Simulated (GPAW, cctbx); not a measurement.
# Cu₂S: does the functional change the density? PBE, LDA, revPBE and r²SCAN

Cu₂S, cubic, space group Fm3̄m (No. 225), a = 5.600 Å. The same cell was run with PBE, LDA, revPBE and r²SCAN in GPAW, and the bars show how far three structure factors of the conventional cell lie from those by PBE. The geometry is the one relaxed with PBE. Core electrons are frozen as in free atoms, for r²SCAN as in those by PBE.

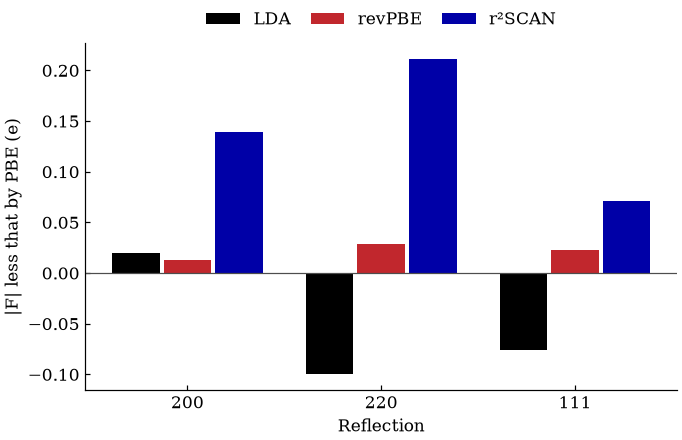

| functional | F(200) (e) | F(220) (e) | F(111) (e) |
| --- | --- | --- | --- |
| PBE | 145.667 | 210.099 | 50.274 |
| LDA | 145.687 | 209.999 | 50.198 |
| revPBE | 145.680 | 210.128 | 50.297 |
| r²SCAN | 145.806 | 210.310 | 50.345 |

The largest difference is 0.211 e, by r²SCAN on 220. For comparison, bonding itself changes |F| of 220 by −0.988 e with PBE, so the choice of functional is a small correction to it. The run says nothing on whether this crystal structure is the stable one.

Values given without a source come from calculations.

Run times and hardware (Cu2S), on shared hosts:

| program | run | level | atoms | k-mesh | cutoff | hardware | runs | wall time |
| --- | --- | --- | --- | --- | --- | --- | --- | --- |
| GPAW | SCF and density | PBE | 3 | 6×6×6 | 450 eV | 4 MPI ranks of Arm Neoverse V2 | 1 | 4.6 s |
| GPAW | SCF and density | LDA | 3 | 6×6×6 | 450 eV | 4 MPI ranks of Arm Neoverse V2 | 1 | 4.3 s |
| cctbx | structure factors | – | – | – | – | 1 thread of Arm Neoverse V2 | 3 | 0.23 to 0.24 s each |
| GPAW | SCF and density | revPBE | 3 | 6×6×6 | 450 eV | 4 MPI ranks of Arm Neoverse V2 | 1 | 4.6 s |
| GPAW | SCF and density | r2SCAN | 3 | 6×6×6 | 450 eV | 4 MPI ranks of Arm Neoverse V2 | 1 | 7.8 s |

Each time is that of one step. Some steps read the files of earlier runs, which need not all be listed here.
